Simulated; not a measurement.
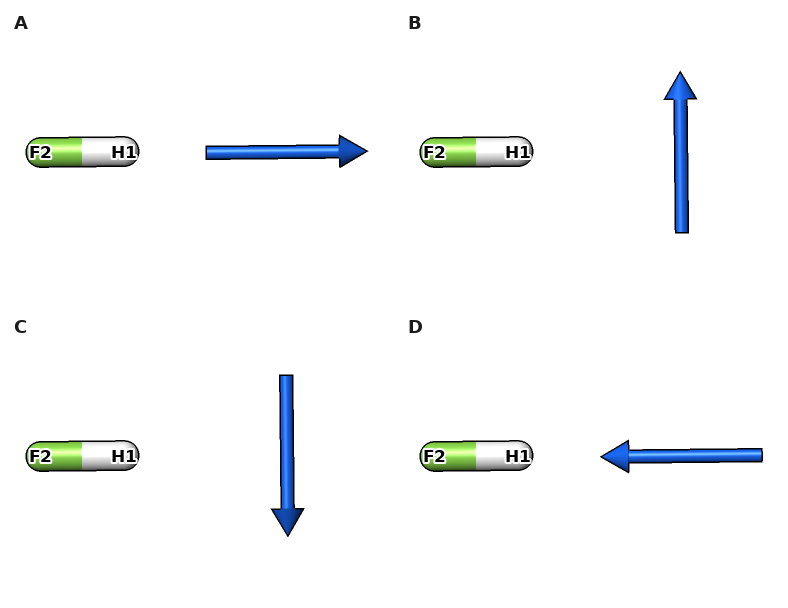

The same molecule four times, each with an arrow. The computed structure is the end point of a PBE0-D4/def2-TZVP optimisation. Properties computed with RKS PBE0-D4/def2-TZVP.

**Which arrow points along the dipole moment, from the negative to the positive end?**

A. The dipole moment is 1.93 D; it points from the side of F2 to the side of H1 (the outermost atoms at the two ends).

The PBE0-D4/def2-TZVP vibrational analysis behind this (2 atoms in its input) took 2.1 s of wall time on 8 threads of Intel Xeon at 2.5 GHz. The host was shared, so the time is rough. The program was a development build.
